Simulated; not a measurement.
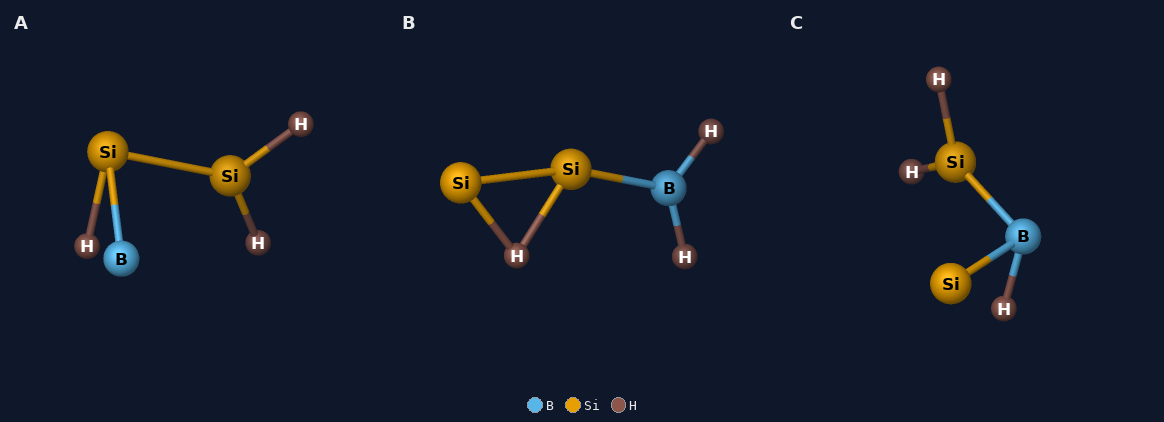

3 stationary structures of one formula. Geometries: PBE0-D4/def2-TZVP. Electronic energies: RHF-CCSD(T) (frozen core)/def2-TZVPP, without zero-point energy. No frequency run is at hand to confirm each as a minimum.

**Which is lowest in energy, and by how much?**

B is lowest; C lies 2.6 kcal/mol above it (C1), A lies 51.4 kcal/mol above it (C1).

Run times: 3 timed runs behind this (CCSD(T)/def2-TZVPP; inputs of 6 atoms) needed 19 to 22 s of wall time each, on 2 threads of Arm Neoverse N1. The hosts were shared, so the times are rough. The program was a development build.
